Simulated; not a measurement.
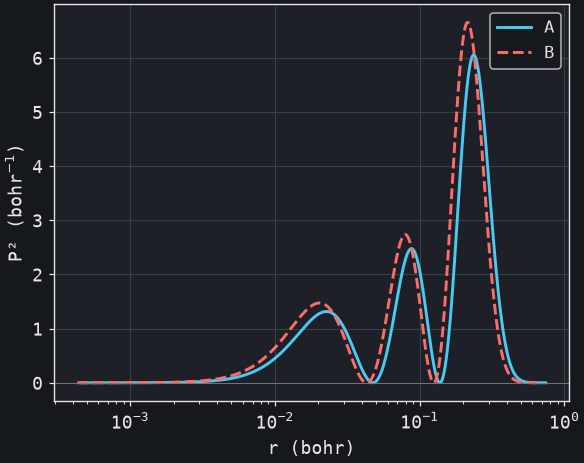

Two nuclei with the same 31 electrons, [Ar] 3d10 4s2 4p1, were computed: Mt⁷⁸⁺; Ts⁸⁶⁺. Computed with the in-house radial solver: scalar-relativistic Kohn-Sham, PBE, spin-unpolarised, spherical densities, finite nucleus.

The plot shows P² of the 4p orbital in both runs (large components where relativistic).

Q: Which curve belongs to which run?

Answer: A is Mt⁷⁸⁺ (⟨r⟩ = 0.236 bohr, eigenvalue −6478 eV); B is Ts⁸⁶⁺ (⟨r⟩ = 0.214 bohr, eigenvalue −7858 eV). The larger nuclear charge pulls the orbital in.

Run times: of two timed runs behind this, the shorter needed 0.09 s of wall time and the longer 0.13 s, on one thread (processor not recorded).
